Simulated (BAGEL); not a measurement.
**GeSe (Germanium monoselenide): NEVPT2(10,8)/aug-cc-pVTZ (density fitting with cc-pvqz-jkfit)**

What is the vertical ionisation energy of GeSe (Germanium monoselenide) at NEVPT2(10,8)/aug-cc-pVTZ (density fitting with cc-pvqz-jkfit)? 

The results are computed with BAGEL 1.2.2.

3 further runs of the same task are left out: 3 set aside as unsound or not needed.

### 1 The system as given

GeSe has 2 atoms, charge 0, and is taken as a singlet. As SMILES, `[Ge-]#[Se+]`. The bond length is the measured one.

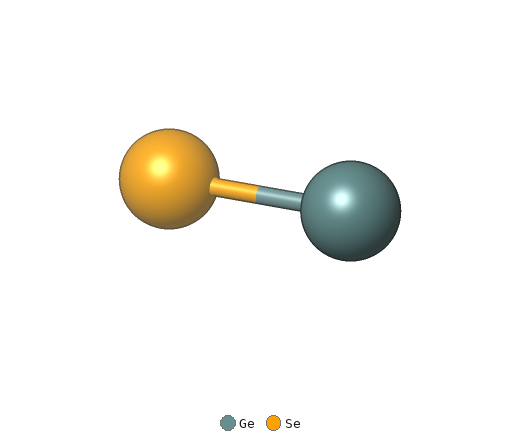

Viewed from a chosen angle; germanium teal, selenium orange.

### 2 The energy at NEVPT2(10,8)/aug-cc-pVTZ (density fitting with cc-pvqz-jkfit)

File input.json:

```json
{ "bagel": [

{
  "title": "molecule",
  "basis": "aug-cc-pvtz.json",
  "df_basis": "cc-pvqz-jkfit",
  "angstrom": "true",
  "geometry": [
    { "atom": "Ge", "xyz": [    0.000000,    0.000000,    0.000000 ] },
    { "atom": "Se", "xyz": [    0.000000,    0.000000,    2.134629 ] }
  ]
},
{ "title": "hf" },
{ "title": "nevpt2", "nstate": 1, "nact": 8, "nclosed": 28, "maxiter": 200, "natocc": "true", "ncore": 18 }

]}
```

The basis set aug-cc-pVTZ is read from a file made from the Basis Set Exchange's data (not shown).

The run is started by

```sh
BAGEL_NUM_THREADS=1 BAGEL input.json > input.out
```

What it wrote:

```text
* using 1 threads per process

  ===============================================================
  ===============================================================

  *** Geometry ***

  { "atom" : "Ge", "xyz" : [      0.000000,      0.000000,      0.000000 ] },
  { "atom" : "Se", "xyz" : [      0.000000,      0.000000,      4.033864 ] },

  Number of auxiliary basis functions:      436

  Since a DF basis is specified, we compute 2- and 3-index integrals:
    o Being stored without compression. Storage requirement is 0.049 GB

  Number of basis functions:      118
  Number of electrons      :       66

    * METHOD: MOLECULE                             0.38

  *** RHF ***

  === Nuclear Repulsion ===
   269.7165667706

      * DIIS with orbital gradients will be used.

  === RHF iteration (aug-cc-pvtz.json) ===
      0      -4475.22009172          0.01127635           0.15
      1      -4475.27076063          0.01011934           0.14
      2      -4475.33408688          0.00121210           0.14
      3      -4475.33546489          0.00044135           0.14
      4      -4475.33572645          0.00009921           0.14
      5      -4475.33574253          0.00004324           0.14
      6      -4475.33574601          0.00002072           0.14
      7      -4475.33574686          0.00000496           0.14
      8      -4475.33574689          0.00000191           0.14
      9      -4475.33574689          0.00000036           0.14
     10      -4475.33574689          0.00000012           0.14
     11      -4475.33574689          0.00000005           0.14
     12      -4475.33574689          0.00000002           0.14
     13      -4475.33574689          0.00000001           0.14
    * SCF iteration converged.

    * Permanent dipole moment:
           (    0.000000,    -0.000000,     0.978407) a.u.

    * METHOD: HF                                   2.43

    * freezing 18 orbitals
  ---------------------------
      CASSCF calculation
  ---------------------------

    * nstate   :      1
    * nclosed  :     28
    * nact     :      8
    * nvirt    :     82
  === CASSCF iteration (aug-cc-pvtz.json) ===

    * Using the second-order algorithm

      0  0     -4475.35314843     1.31e-03      0.09

      1  0     -4475.37982600     9.05e-04      0.93

      2  0     -4475.40018264     6.86e-04      0.82

      3  0     -4475.40465392     1.45e-04      0.84

      4  0     -4475.40486413     6.38e-05      0.90

      5  0     -4475.40492659     3.79e-05      0.89

      6  0     -4475.40494896     2.35e-05      0.85

      7  0     -4475.40495719     1.46e-05      0.90

      8  0     -4475.40496026     9.06e-06      0.92

      9  0     -4475.40496141     5.60e-06      0.90

     10  0     -4475.40496184     3.46e-06      0.86

     11  0     -4475.40496200     2.13e-06      0.84

     12  0     -4475.40496206     1.31e-06      0.86

     13  0     -4475.40496208     8.06e-07      0.85

     14  0     -4475.40496209     4.95e-07      0.87

     15  0     -4475.40496210     3.04e-07      0.86

     16  0     -4475.40496210     1.87e-07      0.85

     17  0     -4475.40496210     1.15e-07      0.87

     18  0     -4475.40496210     7.04e-08      0.85

     19  0     -4475.40496210     4.32e-08      0.86

     20  0     -4475.40496210     2.65e-08      0.80

     21  0     -4475.40496210     1.63e-08      0.83

     22  0     -4475.40496210     9.98e-09      0.82

    * Second-order optimization converged. *

     guess   0:   closed 11111...             open ........

  === FCI iteration ===

      0  0     -4475.33262480     4.88e-03      0.00
      1  0     -4475.39326675     2.28e-03      0.00
      2  0     -4475.40302414     8.96e-04      0.00
      3  0     -4475.40479240     2.54e-04      0.00
      4  0     -4475.40494150     9.22e-05      0.00
      5  0     -4475.40496031     2.78e-05      0.00
      6  0     -4475.40496195     8.08e-06      0.00
      7  0     -4475.40496209     2.37e-06      0.00
      8  0     -4475.40496210     9.28e-07      0.00
      9  0     -4475.40496210     2.29e-07      0.00
     10  0     -4475.40496210     5.79e-08      0.00
     11  0     -4475.40496210     1.75e-08      0.00
     12  0     -4475.40496210     4.92e-09      0.00
     13  0     -4475.40496210     1.22e-09      0.00
     14  0     -4475.40496210     3.09e-10      0.00
     15  0 *   -4475.40496210     8.96e-11      0.00

     * ci vector, state   0, <S^2> = -0.0000
       22222...     0.9608419933
       2222.2..    -0.1106894328
       222.2.2.    -0.1106894328
       222baba.     0.0732145566
       222abab.     0.0732145566
       22.22..2    -0.0597627850
       2.222.2.    -0.0538838074
       2.2222..    -0.0538838074
       22b2ab.a    -0.0500449045
       22a2ba.b    -0.0500449045
       22ba2.ba     0.0500449045
       22ab2.ab     0.0500449045

  === DF-NEVPT2 calculation ===

    * 3-index integral transformation done
    * assembly done

      NEVPT2 correlation energy:   -0.3069790746      0.50

          (+0)     -0.0893468075
          (+0)'    -0.0124833411
          (+1)     -0.0040869193
          (+1)'    -0.0008235016
          (+2)     -0.0003077165
          (-1)     -0.0402926047
          (-1)'    -0.0638484705
          (-2)     -0.0957897135

      NEVPT2 total energy:       -4475.7119411720

    * METHOD: NEVPT2                              30.58

  ===============================================================
```

Run time: 34 s. Hardware: 1 thread of Arm Neoverse V1, shared host; peak memory 0.56 GiB.

### 3 The doublet cation, same level

File input.json:

```json
{ "bagel": [

{
  "title": "molecule",
  "basis": "aug-cc-pvtz.json",
  "df_basis": "cc-pvqz-jkfit",
  "angstrom": "true",
  "geometry": [
    { "atom": "Ge", "xyz": [       0.000000,       0.000000,       0.000000 ] },
    { "atom": "Se", "xyz": [       0.000000,       0.000000,       2.134629 ] }
  ]
},

{
  "title": "hf",
  "charge": 2
},

{
  "title": "casscf",
  "nstate": 1,
  "nact": 8,
  "nclosed": 28,
  "charge": 1,
  "nspin": 1,
  "maxiter": 200,
  "natocc": "true"
},

{
  "title": "nevpt2",
  "nstate": 1,
  "nact": 8,
  "nclosed": 28,
  "charge": 1,
  "nspin": 1,
  "maxiter": 200,
  "natocc": "true",
  "ncore": 18
}

]}
```

The basis set aug-cc-pVTZ is read from a file made from the Basis Set Exchange's data (not shown).

The run is started by

```sh
BAGEL_NUM_THREADS=1 BAGEL input.json > input.out
```

What it wrote:

```text
* using 1 threads per process

  ===============================================================
  ===============================================================

  *** Geometry ***

  { "atom" : "Ge", "xyz" : [      0.000000,      0.000000,      0.000000 ] },
  { "atom" : "Se", "xyz" : [      0.000000,      0.000000,      4.033864 ] },

  Number of auxiliary basis functions:      436

  Since a DF basis is specified, we compute 2- and 3-index integrals:
    o Being stored without compression. Storage requirement is 0.049 GB

  Number of basis functions:      118
  Number of electrons      :       66

    * METHOD: MOLECULE                             0.39

  *** RHF ***

  === Nuclear Repulsion ===
   269.7165667706

      * DIIS with orbital gradients will be used.

  === RHF iteration (aug-cc-pvtz.json) ===
      0      -4474.26087735          0.01074065           0.15
      1      -4474.29959272          0.00931014           0.14
      2      -4474.35009423          0.00139881           0.14
      3      -4474.35154504          0.00033564           0.14
      4      -4474.35165877          0.00011444           0.15
      5      -4474.35168274          0.00004668           0.15
      6      -4474.35168880          0.00001973           0.15
      7      -4474.35168991          0.00000414           0.14
      8      -4474.35168993          0.00000195           0.14
      9      -4474.35168994          0.00000061           0.15
     10      -4474.35168994          0.00000012           0.14
     11      -4474.35168994          0.00000004           0.14
     12      -4474.35168994          0.00000001           0.14
     13      -4474.35168994          0.00000001           0.14
    * SCF iteration converged.

    * Permanent dipole moment:
           (    0.000000,    -0.000000,     1.783464) a.u.

    * METHOD: HF                                   2.49

  ---------------------------
      CASSCF calculation
  ---------------------------

    * nstate   :      1
    * nclosed  :     28
    * nact     :      8
    * nvirt    :     82
  === CASSCF iteration (aug-cc-pvtz.json) ===

    * Using the second-order algorithm

      0  0     -4475.03488231     7.86e-03      0.11

      1  0     -4475.06650284     6.64e-04      0.94

      2  0     -4475.07172057     2.41e-04      0.91

      3  0     -4475.07264567     1.50e-04      0.93

      4  0     -4475.07304687     9.88e-05      0.91

      5  0     -4475.07322597     6.69e-05      0.93

      6  0     -4475.07330579     4.68e-05      0.84

      7  0     -4475.07334155     3.31e-05      0.93

      8  0     -4475.07335770     2.32e-05      0.96

      9  0     -4475.07336504     1.62e-05      0.94

     10  0     -4475.07336840     1.12e-05      0.96

     11  0     -4475.07336994     7.68e-06      0.95

     12  0     -4475.07337064     5.26e-06      0.98

     13  0     -4475.07337097     3.59e-06      0.94

     14  0     -4475.07337112     2.45e-06      0.94

     15  0     -4475.07337119     1.67e-06      0.96

     16  0     -4475.07337122     1.14e-06      0.93

     17  0     -4475.07337124     7.72e-07      0.96

     18  0     -4475.07337124     5.25e-07      0.93

     19  0     -4475.07337125     3.57e-07      0.95

     20  0     -4475.07337125     2.43e-07      0.94

     21  0     -4475.07337125     1.65e-07      0.92

     22  0     -4475.07337125     1.12e-07      0.94

     23  0     -4475.07337125     7.62e-08      0.92

     24  0     -4475.07337125     5.17e-08      0.94

     25  0     -4475.07337125     3.52e-08      0.92

     26  0     -4475.07337125     2.39e-08      0.86

     27  0     -4475.07337125     1.62e-08      0.89

     28  0     -4475.07337125     1.10e-08      0.86

     29  0     -4475.07337125     7.49e-09      0.80

    * Second-order optimization converged. *

     guess   0:   closed 1111....             open ....1...

  === FCI iteration ===

      0  0     -4475.01542743     3.78e-03      0.00
      1  0     -4475.06706371     1.43e-03      0.00
      2  0     -4475.07249251     5.05e-04      0.00
      3  0     -4475.07325875     1.67e-04      0.00
      4  0     -4475.07335561     5.81e-05      0.00
      5  0     -4475.07336857     2.39e-05      0.00
      6  0     -4475.07337082     1.10e-05      0.00
      7  0     -4475.07337120     4.26e-06      0.00
      8  0     -4475.07337124     1.30e-06      0.00
      9  0     -4475.07337125     4.28e-07      0.00
     10  0     -4475.07337125     1.52e-07      0.00
     11  0     -4475.07337125     5.36e-08      0.00
     12  0     -4475.07337125     1.52e-08      0.00
     13  0     -4475.07337125     4.64e-09      0.00
     14  0     -4475.07337125     1.54e-09      0.00
     15  0     -4475.07337125     4.55e-10      0.00
     16  0     -4475.07337125     1.48e-10      0.00
     17  0 *   -4475.07337125     6.81e-11      0.00

     * ci vector, state   0, <S^2> = 0.7500
       2222a...     0.9650795644
       222.a2..     0.1455093156
       22.2a.2.     0.1049276420
       2.22a..2     0.0597889870
       222.2a..    -0.0508912196
       2ba2a.ba    -0.0500165961

    * METHOD: CASSCF                              27.27

    * freezing 18 orbitals

  === DF-NEVPT2 calculation ===

    * 3-index integral transformation done
    * assembly done

      NEVPT2 correlation energy:   -0.2784147962      0.50

          (+0)     -0.0869480541
          (+0)'    -0.0133700010
          (+1)     -0.0060159504
          (+1)'    -0.0011095540
          (+2)     -0.0004189965
          (-1)     -0.0369531532
          (-1)'    -0.0606316600
          (-2)     -0.0729674269

      NEVPT2 total energy:       -4475.3517860445

    * METHOD: NEVPT2                              11.41

  ===============================================================
```

Run time: 42 s. Hardware: 1 thread of Arm Neoverse V1, shared host; peak memory 0.58 GiB.

### 4 What came out

Level: NEVPT2(10,8)/aug-cc-pVTZ (density fitting with cc-pvqz-jkfit), 18 core orbitals frozen.

| quantity | value |
| --- | --- |
| singlet GeSe: total energy | -4475.71194 Eh |
| doublet cation: total energy | -4475.35179 Eh |
| vertical ionisation energy (to the doublet cation) | 9.800 eV |

In words: Removing an electron at fixed nuclei costs 9.80 eV (226 kcal/mol).
